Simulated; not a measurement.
```xyz
7

F    -2.2327   -0.0005   -0.0190
Ge   -0.6151    0.2860   -0.5563
C     0.7982   -0.0871    0.6308
O     0.4464   -1.1469   -0.2895
H    -0.6786    0.8326   -1.9708
H     1.7906    0.3381    0.4863
H     0.5525   -0.2902    1.6727
```

Geometry: PBE0-D4/def2-TZVP.

Method: RKS PBE0-D4/def2-TZVPP.

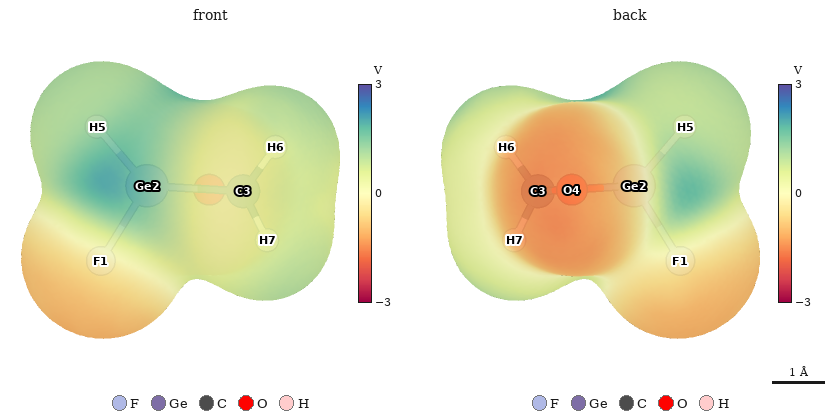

CH$_{3}$FGeO (SMILES [F][GeH]1[CH2][O]1). The molecular electrostatic potential painted on the density surface at 0.002 e/bohr³, seen from the front and from behind; the colour scale runs from red (negative) to blue (positive).

Q: Describe the electrostatic potential map.

A: The most negative region (about −1.6 V, or −37 kcal/mol for a unit charge) lies over O4, the most positive (about +2.0 V, or +46 kcal/mol for a unit charge) over Ge2. O4 is a likely acceptor of a hydrogen bond.

Time and hardware: the PBE0-D4/def2-TZVPP single point behind this (7 atoms in its input) took 3.1 s on 2 threads of Arm Neoverse V1. The host was shared, and the program was a development build.
